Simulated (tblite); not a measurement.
Run report: C5H5Br2, geometry relaxation (part 3 of 3)

Continued. System: C5H5Br2, multiplicity 2, SMILES BrC1=C(Br)CC[CH]1. Method: GFN2-xTB geometry optimisation, gas phase (tblite 0.8.0). It belongs to a series of runs on one base structure; here: H removed from sp3 C.

Geometry of the input (Å):
```
Br 0.2272  3.2145  -0.0113
C  0.0725  1.3094  0.0723
C  1.0591  0.3954  0.0538
Br 2.9369  0.6606  -0.1061
C  0.4292  -0.9612  0.1613
C  -0.9121  -0.6839  -0.4953
C  -1.2504  0.6189  0.2045
H  0.9946  -1.6821  -0.4635
H  0.2629  -1.2925  1.1927
H  -1.6578  -1.4754  -0.3447
H  -0.7480  -0.4135  -1.5730
H  -1.4129  0.3090  1.2833
```

## Trajectory as extended XYZ, continued
```
12
Properties=species:S:1:pos:R:3:forces:R:3 step=43 energy=-581.23452
Br    0.3301    3.1211    0.5863    0.0360  -0.0590  -0.0410
C     0.0942    1.2806    0.2135   -0.0050   0.1040  -0.0070
C     1.1366    0.3724    0.0809   -0.0930   0.0050   0.0360
Br    2.9468    0.7455    0.2691    0.0650   0.0120  -0.0080
C     0.5889   -1.0034   -0.1265    0.0010  -0.0650   0.0190
C    -0.9346   -0.7820   -0.2147   -0.0440  -0.0660  -0.0030
C    -1.1217    0.6758    0.0444    0.0240  -0.0300   0.0240
H     1.0022   -1.4902   -1.0154   -0.0300   0.0940   0.0180
H     0.8465   -1.6379    0.7271    0.0190  -0.0480  -0.0020
H    -1.4786   -1.3867    0.5180    0.0330   0.0340  -0.0190
H    -1.3323   -1.0540   -1.1967    0.0360   0.0030  -0.0200
H    -2.0769    1.1582    0.0879   -0.0410   0.0180   0.0030
12
Properties=species:S:1:pos:R:3:forces:R:3 step=44 energy=-581.23614
Br    0.3345    3.1245    0.5754    0.0200  -0.0710  -0.0370
C     0.0933    1.2828    0.2109   -0.0150   0.0650  -0.0180
C     1.1344    0.3725    0.0857   -0.0620   0.0010   0.0370
Br    2.9441    0.7394    0.2971    0.0530   0.0130  -0.0150
C     0.5877   -1.0024   -0.1319    0.0310  -0.0480   0.0190
C    -0.9361   -0.7849   -0.2097   -0.0110  -0.0070   0.0050
C    -1.1218    0.6760    0.0380   -0.0090   0.0030   0.0380
H     0.9950   -1.4727   -1.0327   -0.0250   0.0770   0.0370
H     0.8552   -1.6460    0.7107    0.0230  -0.0640   0.0000
H    -1.4734   -1.3818    0.5340    0.0280   0.0290  -0.0220
H    -1.3351   -1.0687   -1.1864   -0.0080   0.0060  -0.0350
H    -2.0767    1.1606    0.0831   -0.0260  -0.0020  -0.0090
12
Properties=species:S:1:pos:R:3:forces:R:3 step=45 energy=-581.23718
Br    0.3389    3.1243    0.5706    0.0100  -0.0440  -0.0320
C     0.0922    1.2848    0.2096   -0.0150   0.0050  -0.0210
C     1.1321    0.3724    0.0918   -0.0370  -0.0070   0.0300
Br    2.9424    0.7366    0.3064    0.0480   0.0150  -0.0150
C     0.5869   -1.0023   -0.1324    0.0360  -0.0110   0.0260
C    -0.9367   -0.7869   -0.2072    0.0100   0.0410  -0.0010
C    -1.1220    0.6761    0.0341   -0.0460   0.0220   0.0420
H     0.9899   -1.4598   -1.0408   -0.0010   0.0450   0.0340
H     0.8593   -1.6512    0.7038    0.0260  -0.0760  -0.0050
H    -1.4710   -1.3789    0.5414    0.0110   0.0160  -0.0150
H    -1.3335   -1.0772   -1.1826   -0.0340   0.0120  -0.0280
H    -2.0773    1.1616    0.0793   -0.0070  -0.0180  -0.0170
12
Properties=species:S:1:pos:R:3:forces:R:3 step=46 energy=-581.23790
Br    0.3421    3.1227    0.5681    0.0050  -0.0090  -0.0270
C     0.0911    1.2857    0.2085   -0.0200  -0.0330  -0.0170
C     1.1300    0.3720    0.0961    0.0200  -0.0060   0.0360
Br    2.9431    0.7357    0.3100    0.0050   0.0100  -0.0170
C     0.5866   -1.0025   -0.1313    0.0230   0.0100   0.0250
C    -0.9373   -0.7876   -0.2055    0.0250   0.0570  -0.0020
C    -1.1230    0.6763    0.0322   -0.0520   0.0260   0.0400
H     0.9867   -1.4506   -1.0449    0.0160   0.0170   0.0300
H     0.8623   -1.6562    0.7005    0.0200  -0.0680  -0.0210
H    -1.4694   -1.3773    0.5458   -0.0030   0.0090  -0.0140
H    -1.3325   -1.0811   -1.1808   -0.0440   0.0130  -0.0130
H    -2.0786    1.1622    0.0753    0.0050  -0.0260  -0.0190
12
Properties=species:S:1:pos:R:3:forces:R:3 step=47 energy=-581.23850
Br    0.3453    3.1204    0.5683    0.0000   0.0240  -0.0240
C     0.0897    1.2859    0.2088   -0.0060  -0.0490  -0.0070
C     1.1286    0.3715    0.1007    0.0320  -0.0060   0.0380
Br    2.9432    0.7365    0.3031   -0.0050   0.0130  -0.0120
C     0.5867   -1.0029   -0.1275    0.0040   0.0280   0.0230
C    -0.9370   -0.7872   -0.2052    0.0170   0.0460  -0.0120
C    -1.1245    0.6767    0.0328   -0.0430   0.0170   0.0290
H     0.9856   -1.4454   -1.0431    0.0370  -0.0110   0.0070
H     0.8629   -1.6600    0.7016    0.0130  -0.0560  -0.0270
H    -1.4699   -1.3774    0.5444   -0.0160   0.0020  -0.0070
H    -1.3290   -1.0809   -1.1826   -0.0420   0.0200   0.0090
H    -2.0805    1.1622    0.0727    0.0100  -0.0270  -0.0170
12
Properties=species:S:1:pos:R:3:forces:R:3 step=48 energy=-581.23901
Br    0.3474    3.1194    0.5661   -0.0040   0.0360  -0.0220
C     0.0885    1.2854    0.2084    0.0050  -0.0320   0.0070
C     1.1278    0.3712    0.1035    0.0510  -0.0040   0.0480
Br    2.9440    0.7370    0.3030   -0.0330   0.0110  -0.0130
C     0.5871   -1.0028   -0.1256   -0.0090   0.0170   0.0090
C    -0.9369   -0.7863   -0.2041    0.0050   0.0120  -0.0110
C    -1.1264    0.6773    0.0339   -0.0090   0.0010   0.0130
H     0.9854   -1.4410   -1.0435    0.0380  -0.0190   0.0000
H     0.8653   -1.6655    0.6995   -0.0010  -0.0280  -0.0350
H    -1.4695   -1.3771    0.5453   -0.0180   0.0030  -0.0090
H    -1.3292   -1.0807   -1.1820   -0.0320   0.0240   0.0260
H    -2.0824    1.1624    0.0695    0.0060  -0.0220  -0.0110
12
Properties=species:S:1:pos:R:3:forces:R:3 step=49 energy=-581.23945
Br    0.3491    3.1196    0.5631   -0.0080   0.0340  -0.0220
C     0.0876    1.2848    0.2085    0.0200  -0.0050   0.0210
C     1.1279    0.3709    0.1065    0.0240  -0.0070   0.0480
Br    2.9434    0.7376    0.3018   -0.0200   0.0160  -0.0100
C     0.5876   -1.0026   -0.1240   -0.0150   0.0040  -0.0030
C    -0.9365   -0.7851   -0.2037   -0.0110  -0.0200  -0.0090
C    -1.1278    0.6776    0.0363    0.0250  -0.0110  -0.0060
H     0.9865   -1.4387   -1.0423    0.0360  -0.0180  -0.0170
H     0.8667   -1.6703    0.6971   -0.0120  -0.0080  -0.0240
H    -1.4701   -1.3771    0.5441   -0.0160  -0.0010  -0.0010
H    -1.3292   -1.0793   -1.1819   -0.0220   0.0300   0.0290
H    -2.0839    1.1620    0.0685   -0.0020  -0.0130  -0.0070
12
Properties=species:S:1:pos:R:3:forces:R:3 step=50 energy=-581.23981
Br    0.3498    3.1211    0.5579   -0.0110   0.0200  -0.0210
C     0.0874    1.2845    0.2079    0.0250   0.0170   0.0320
C     1.1283    0.3707    0.1094    0.0000  -0.0120   0.0440
Br    2.9427    0.7372    0.3086   -0.0110   0.0180  -0.0100
C     0.5879   -1.0021   -0.1248   -0.0080  -0.0180  -0.0170
C    -0.9366   -0.7846   -0.2026   -0.0160  -0.0370   0.0030
C    -1.1284    0.6778    0.0372    0.0480  -0.0160  -0.0210
H     0.9872   -1.4354   -1.0452    0.0210  -0.0030  -0.0150
H     0.8696   -1.6757    0.6908   -0.0220   0.0090  -0.0150
H    -1.4694   -1.3757    0.5468   -0.0080  -0.0020   0.0000
H    -1.3328   -1.0802   -1.1788   -0.0120   0.0310   0.0240
H    -2.0846    1.1617    0.0668   -0.0060  -0.0060  -0.0040
12
Properties=species:S:1:pos:R:3:forces:R:3 step=51 energy=-581.24016
Br    0.3502    3.1231    0.5521   -0.0120   0.0050  -0.0190
C     0.0877    1.2846    0.2078    0.0210   0.0240   0.0380
C     1.1286    0.3702    0.1134   -0.0250  -0.0190   0.0300
Br    2.9416    0.7370    0.3151    0.0080   0.0190  -0.0090
C     0.5881   -1.0019   -0.1261    0.0000  -0.0280  -0.0230
C    -0.9367   -0.7847   -0.2017   -0.0090  -0.0330   0.0160
C    -1.1281    0.6778    0.0375    0.0510  -0.0120  -0.0290
H     0.9882   -1.4319   -1.0482    0.0090   0.0110  -0.0170
H     0.8716   -1.6805    0.6844   -0.0270   0.0130   0.0020
H    -1.4689   -1.3741    0.5493   -0.0030  -0.0080   0.0070
H    -1.3364   -1.0811   -1.1757   -0.0070   0.0280   0.0080
H    -2.0847    1.1608    0.0660   -0.0050   0.0000  -0.0040
12
Properties=species:S:1:pos:R:3:forces:R:3 step=52 energy=-581.24053
Br    0.3507    3.1253    0.5460   -0.0130  -0.0070  -0.0160
C     0.0884    1.2850    0.2081    0.0100   0.0160   0.0380
C     1.1287    0.3693    0.1194   -0.0360  -0.0210   0.0120
Br    2.9407    0.7370    0.3229    0.0180   0.0160  -0.0080
C     0.5881   -1.0020   -0.1279    0.0110  -0.0320  -0.0250
C    -0.9370   -0.7854   -0.2002    0.0030  -0.0160   0.0250
C    -1.1271    0.6778    0.0362    0.0360  -0.0050  -0.0260
H     0.9888   -1.4263   -1.0531   -0.0050   0.0230  -0.0080
H     0.8737   -1.6861    0.6769   -0.0290   0.0120   0.0100
H    -1.4681   -1.3720    0.5539    0.0050  -0.0100   0.0080
H    -1.3411   -1.0829   -1.1716   -0.0030   0.0200  -0.0040
H    -2.0845    1.1597    0.0635    0.0030   0.0040  -0.0060
12
Properties=species:S:1:pos:R:3:forces:R:3 step=53 energy=-581.24085
Br    0.3511    3.1265    0.5416   -0.0120  -0.0120  -0.0120
C     0.0892    1.2852    0.2095   -0.0030  -0.0010   0.0310
C     1.1282    0.3679    0.1258   -0.0270  -0.0170  -0.0050
Br    2.9403    0.7380    0.3251    0.0190   0.0100  -0.0060
C     0.5881   -1.0027   -0.1285    0.0130  -0.0190  -0.0170
C    -0.9372   -0.7862   -0.1991    0.0150   0.0060   0.0230
C    -1.1258    0.6777    0.0345    0.0090   0.0030  -0.0110
H     0.9894   -1.4214   -1.0562   -0.0100   0.0230  -0.0040
H     0.8739   -1.6902    0.6727   -0.0250   0.0030   0.0150
H    -1.4680   -1.3709    0.5567    0.0080  -0.0110   0.0100
H    -1.3438   -1.0828   -1.1692   -0.0010   0.0060  -0.0150
H    -2.0843    1.1582    0.0609    0.0140   0.0080  -0.0090
12
Properties=species:S:1:pos:R:3:forces:R:3 step=54 energy=-581.24104
Br    0.3516    3.1266    0.5404   -0.0110  -0.0080  -0.0090
C     0.0895    1.2852    0.2114   -0.0080  -0.0140   0.0200
C     1.1277    0.3666    0.1303   -0.0060  -0.0070  -0.0110
Br    2.9406    0.7393    0.3232    0.0090   0.0040  -0.0030
C     0.5880   -1.0035   -0.1281    0.0100  -0.0060  -0.0060
C    -0.9371   -0.7867   -0.1981    0.0120   0.0130   0.0090
C    -1.1250    0.6778    0.0329   -0.0100   0.0020   0.0060
H     0.9895   -1.4179   -1.0576   -0.0080   0.0160   0.0010
H     0.8732   -1.6926    0.6720   -0.0200  -0.0020   0.0070
H    -1.4680   -1.3709    0.5582    0.0110  -0.0040   0.0040
H    -1.3446   -1.0822   -1.1684    0.0010  -0.0040  -0.0090
H    -2.0841    1.1576    0.0577    0.0200   0.0100  -0.0090
12
Properties=species:S:1:pos:R:3:forces:R:3 step=55 energy=-581.24112
Br    0.3516    3.1260    0.5411   -0.0100  -0.0040  -0.0070
C     0.0894    1.2848    0.2131   -0.0060  -0.0150   0.0130
C     1.1273    0.3660    0.1315    0.0090   0.0010  -0.0080
Br    2.9410    0.7405    0.3189    0.0020   0.0000  -0.0020
C     0.5880   -1.0041   -0.1271    0.0030   0.0040   0.0010
C    -0.9369   -0.7867   -0.1978    0.0060   0.0090  -0.0030
C    -1.1249    0.6778    0.0328   -0.0140  -0.0010   0.0160
H     0.9896   -1.4174   -1.0566   -0.0030   0.0060  -0.0010
H     0.8718   -1.6928    0.6738   -0.0150  -0.0050   0.0020
H    -1.4684   -1.3719    0.5574    0.0090   0.0000   0.0010
H    -1.3434   -1.0805   -1.1693    0.0010  -0.0090  -0.0040
H    -2.0839    1.1575    0.0562    0.0190   0.0110  -0.0080
12
Properties=species:S:1:pos:R:3:forces:R:3 step=56 energy=-581.24116
Br    0.3515    3.1256    0.5416   -0.0100  -0.0020  -0.0060
C     0.0892    1.2844    0.2141    0.0000  -0.0110   0.0080
C     1.1273    0.3658    0.1319    0.0130   0.0040  -0.0030
Br    2.9413    0.7410    0.3171   -0.0020  -0.0010  -0.0010
C     0.5881   -1.0043   -0.1267   -0.0010   0.0050   0.0030
C    -0.9368   -0.7866   -0.1975   -0.0040   0.0000  -0.0120
C    -1.1250    0.6778    0.0329   -0.0100  -0.0050   0.0180
H     0.9895   -1.4169   -1.0565   -0.0010   0.0020   0.0010
H     0.8711   -1.6932    0.6745   -0.0120  -0.0020  -0.0050
H    -1.4682   -1.3724    0.5575    0.0100   0.0050  -0.0030
H    -1.3430   -1.0801   -1.1695    0.0030  -0.0080   0.0050
H    -2.0837    1.1580    0.0546    0.0140   0.0110  -0.0060
12
Properties=species:S:1:pos:R:3:forces:R:3 step=57 energy=-581.24122
Br    0.3510    3.1253    0.5417   -0.0090   0.0000  -0.0040
C     0.0891    1.2838    0.2154    0.0050  -0.0030   0.0020
C     1.1274    0.3656    0.1319    0.0120   0.0050   0.0030
Br    2.9414    0.7416    0.3156   -0.0030  -0.0010   0.0000
C     0.5883   -1.0044   -0.1264   -0.0060   0.0060   0.0040
C    -0.9366   -0.7864   -0.1974   -0.0100  -0.0070  -0.0150
C    -1.1252    0.6776    0.0336   -0.0030  -0.0060   0.0160
H     0.9894   -1.4166   -1.0563    0.0010  -0.0020   0.0000
H     0.8701   -1.6936    0.6749   -0.0070   0.0000  -0.0070
H    -1.4678   -1.3728    0.5575    0.0090   0.0060  -0.0050
H    -1.3427   -1.0796   -1.1696    0.0030  -0.0080   0.0080
H    -2.0832    1.1589    0.0531    0.0070   0.0110  -0.0020
12
Properties=species:S:1:pos:R:3:forces:R:3 step=58 energy=-581.24127
Br    0.3503    3.1253    0.5408   -0.0070   0.0000  -0.0020
C     0.0891    1.2833    0.2166    0.0080   0.0030  -0.0030
C     1.1278    0.3655    0.1326    0.0050   0.0020   0.0070
Br    2.9414    0.7417    0.3169    0.0000  -0.0010   0.0000
C     0.5884   -1.0042   -0.1269   -0.0060   0.0030   0.0020
C    -0.9365   -0.7865   -0.1970   -0.0140  -0.0100  -0.0130
C    -1.1252    0.6775    0.0342    0.0040  -0.0050   0.0080
H     0.9891   -1.4151   -1.0577    0.0010  -0.0030   0.0020
H     0.8696   -1.6950    0.6733   -0.0030   0.0030  -0.0080
H    -1.4665   -1.3725    0.5591    0.0070   0.0040  -0.0070
H    -1.3437   -1.0808   -1.1685    0.0050  -0.0040   0.0120
H    -2.0824    1.1601    0.0508    0.0000   0.0080   0.0010
12
Properties=species:S:1:pos:R:3:forces:R:3 step=59 energy=-581.24130
Br    0.3495    3.1254    0.5394   -0.0060   0.0000   0.0000
C     0.0892    1.2830    0.2171    0.0060   0.0050  -0.0050
C     1.1280    0.3654    0.1333   -0.0010  -0.0010   0.0070
Br    2.9414    0.7416    0.3191    0.0020  -0.0020  -0.0010
C     0.5884   -1.0040   -0.1276   -0.0060   0.0010   0.0000
C    -0.9366   -0.7867   -0.1969   -0.0080  -0.0050  -0.0040
C    -1.1250    0.6772    0.0345    0.0050   0.0000   0.0000
H     0.9889   -1.4137   -1.0591    0.0010  -0.0020   0.0020
H     0.8694   -1.6961    0.6714    0.0010   0.0010  -0.0050
H    -1.4655   -1.3718    0.5605    0.0040  -0.0010  -0.0040
H    -1.3449   -1.0822   -1.1674    0.0030  -0.0020   0.0070
H    -2.0816    1.1611    0.0497   -0.0030   0.0060   0.0020
12
Properties=species:S:1:pos:R:3:forces:R:3 step=60 energy=-581.24131
Br    0.3492    3.1256    0.5387   -0.0050   0.0000   0.0010
C     0.0894    1.2831    0.2169    0.0020   0.0020  -0.0040
C     1.1281    0.3654    0.1341   -0.0030  -0.0020   0.0040
Br    2.9413    0.7414    0.3210    0.0030  -0.0020  -0.0010
C     0.5883   -1.0039   -0.1281   -0.0020   0.0000   0.0000
C    -0.9368   -0.7868   -0.1969   -0.0030   0.0000   0.0010
C    -1.1249    0.6772    0.0343    0.0020   0.0020  -0.0040
H     0.9887   -1.4126   -1.0602    0.0000  -0.0010   0.0030
H     0.8697   -1.6968    0.6699    0.0010   0.0000  -0.0030
H    -1.4648   -1.3711    0.5616    0.0030  -0.0030  -0.0030
H    -1.3458   -1.0836   -1.1666    0.0030   0.0000   0.0050
H    -2.0813    1.1615    0.0492   -0.0010   0.0040   0.0020
```

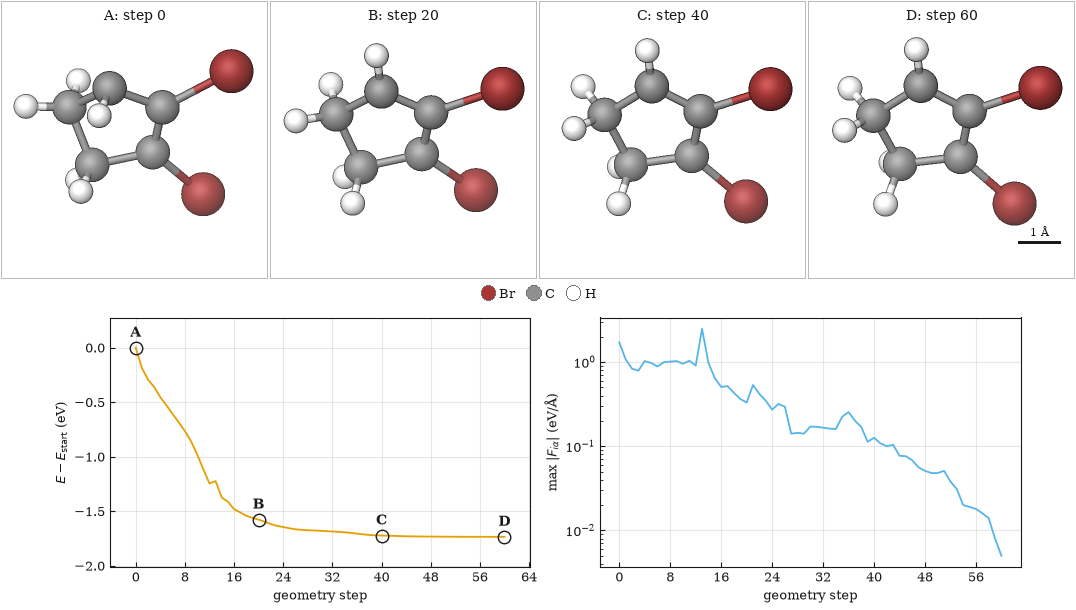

Figure 1. Frames of the relaxation (ball-and-stick view, seen at a tilt) above the curves, on which the letters mark them (steps are counted from 0).

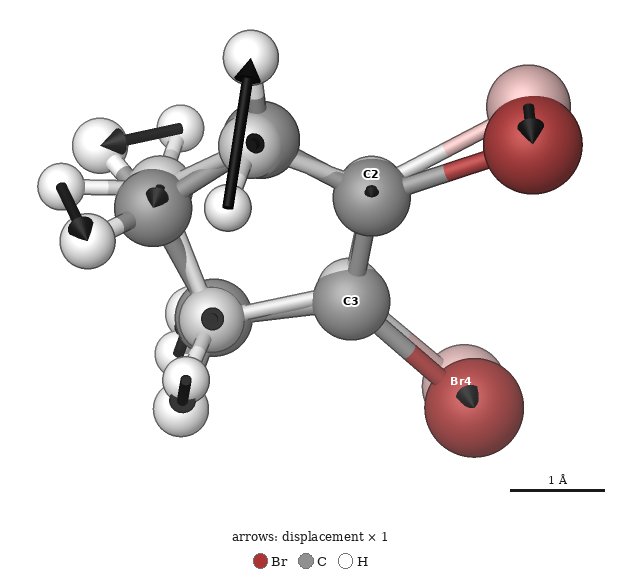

Figure 2. Start (faint) and end (solid) with the displacements as black arrows, at true length (ball-and-stick view, seen at a tilt). The two geometries are laid on each other by the best rigid fit. Over 60 geometry steps the energy falls by 1.734 eV. The largest force component goes from 1.7 to 0.005 eV/Å. The largest move after the best rigid fit is that of H12, 1.69 Å. Largest moves by element: H 1.69 Å, Br 0.51 Å, C 0.32 Å. Among the contacts that change: C2–C7 1.498 → 1.369 Å, C7–H12 1.134 → 1.072 Å, C2–C3 1.345 → 1.388 Å, C3–Br4 1.903 → 1.861 Å. Among the angles that change: C6–C7–H12 103.7° → 123.9°, C2–C7–H12 109.7° → 126.1°, C2–C7–C6 99.1° → 110.0°. (Atoms are counted from 1 in the order of the input.)

## Summary

| quantity | value |
| --- | --- |
| outcome | converged |
| total energy | −581.2413 eV |
| peak memory | 0.23 GiB |

Time and hardware: the GFN2-xTB geometry optimisation behind this (12 atoms in its input) took 0.33 s of wall time on one thread of Arm Neoverse V2. The host was shared, so the time is rough.
